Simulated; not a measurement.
Si$_{24}$H$_{8}$O$_{3}$ (slab)

Input

```
crystal:
  lattice:
    - [7.680594, 0.0, 0.0]
    - [3.840297, 6.651589, 0.0]
    - [0.0, 0.0, 25.055076]
  atoms:
    - { symbol: Si, position: [0.0, 0.0, 0.359209] }
    - { symbol: Si, position: [0.5, 0.0, 0.359209] }
    - { symbol: Si, position: [0.0, 0.5, 0.359209] }
    - { symbol: Si, position: [0.5, 0.5, 0.359209] }
    - { symbol: Si, position: [0.166667, 0.166667, 0.390496] }
    - { symbol: Si, position: [0.666667, 0.166667, 0.390496] }
    - { symbol: Si, position: [0.166667, 0.666667, 0.390496] }
    - { symbol: Si, position: [0.666667, 0.666667, 0.390496] }
    - { symbol: Si, position: [0.16541, 0.16541, 0.48359] }
    - { symbol: Si, position: [0.669181, 0.16541, 0.48359] }
    - { symbol: Si, position: [0.16541, 0.669181, 0.48359] }
    - { symbol: Si, position: [0.666667, 0.666667, 0.489084] }
    - { symbol: Si, position: [-0.161552, 0.323104, 0.518619] }
    - { symbol: Si, position: [0.333333, 0.333333, 0.511084] }
    - { symbol: Si, position: [-0.161552, 0.838448, 0.518619] }
    - { symbol: Si, position: [0.323104, 0.838448, 0.518619] }
    - { symbol: Si, position: [-0.175037, 0.350073, 0.614516] }
    - { symbol: Si, position: [0.333333, 0.333333, 0.60287] }
    - { symbol: Si, position: [-0.175037, 0.824963, 0.614516] }
    - { symbol: Si, position: [0.350073, 0.824963, 0.614516] }
    - { symbol: Si, position: [-0.0191764821, 0.0099486732, 0.7082444126] }
    - { symbol: Si, position: [0.494344, 0.011311, 0.636986] }
    - { symbol: Si, position: [0.011311, 0.494344, 0.636986] }
    - { symbol: Si, position: [0.494344, 0.494344, 0.636986] }
    - { symbol: H, position: [0.0107331386, -0.0201682716, 0.7586787921] }
    - { symbol: H, position: [0.488708, 0.022584, 0.696731] }
    - { symbol: H, position: [0.022584, 0.488708, 0.696731] }
    - { symbol: H, position: [0.488708, 0.488708, 0.696731] }
    - { symbol: H, position: [0.0, 0.0, 0.299341] }
    - { symbol: H, position: [0.5, 0.0, 0.299341] }
    - { symbol: H, position: [0.0, 0.5, 0.299341] }
    - { symbol: H, position: [0.5, 0.5, 0.299341] }
    - { symbol: O, position: [-0.1586025234, 0.2238675283, 0.6621517985] }
    - { symbol: O, position: [-0.0244469364, -0.1759989175, 0.6683514942] }
    - { symbol: O, position: [0.2453846852, -0.0861296425, 0.6673159922] }
scf:
  occupations: { method: fixed }
output:
  forces: true
  write_density: true
  write_potential: true
  elf: true
  volumetric_format: npy
hamiltonian:
  xc: pbe
kpoints:
  mp_grid: { grid: [3, 3, 1] }
efield:
  axis: 3
  dipole_correction: true
relax:
  f_tol: 0.008
  max_steps: 150
  constraints: [{ sites: [0, 1, 2, 3, 4, 5, 6, 7, 28, 29, 30, 31] }]
```

Launched as:

```sh
dft run input.yaml --threads 8 --pin off --max-ram 15360MiB --backend cpu --events-out ev --progress --plain --runs-dir out
```

The fields are those of the relaxed geometry.

Theory: DFT PBE, scalar-relativistic, plane waves, PAW.

Predict the valence pseudo-density and electron localisation function between the atoms.

Si–H (1.48 Å): ρ at the midpoint is about 0.79 e/Å³; the ELF peaks at about 1 between the atoms: a covalent bond by its length.
Si–Si (2.35 Å): ρ is about 0.58 e/Å³ halfway; the ELF peaks at about 0.95 between the atoms (a covalent bond).
Si–Si (2.38 Å): ρ at the midpoint is about 0.55 e/Å³; the ELF peaks at about 0.95 between the atoms; localised, covalent bonding.

Does the calculation make it a metal, or give it a gap?

It is gapped, with a Kohn–Sham gap of 1.2 eV on the k-point mesh (the band edges may lie off the mesh, which would make the gap smaller).

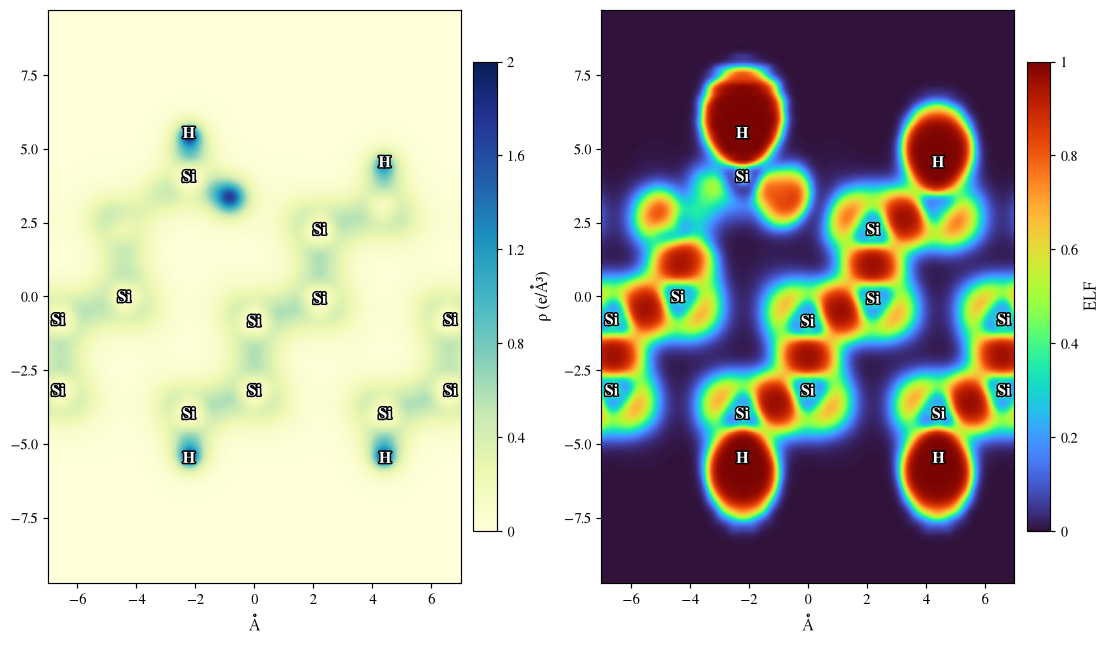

Computed valence pseudo-density and electron localisation function on the (11̄0) plane of the calculation cell, a cut from vacuum to vacuum, in this order. Atoms just off the plane (Si, 0.3 Å away and O, 0.6 Å away) can leave unmarked features too.

The density is the valence pseudo-density of a PAW calculation; it isn't the true density close to the nuclei.

The PBE relaxation behind this (35 atoms in its input) took 1.8 min (wall time) on 8 threads of Intel Xeon 6975P-C (Granite Rapids), with a peak memory of 3.2 GiB. The host was shared, so the time is rough. The program was a development build.
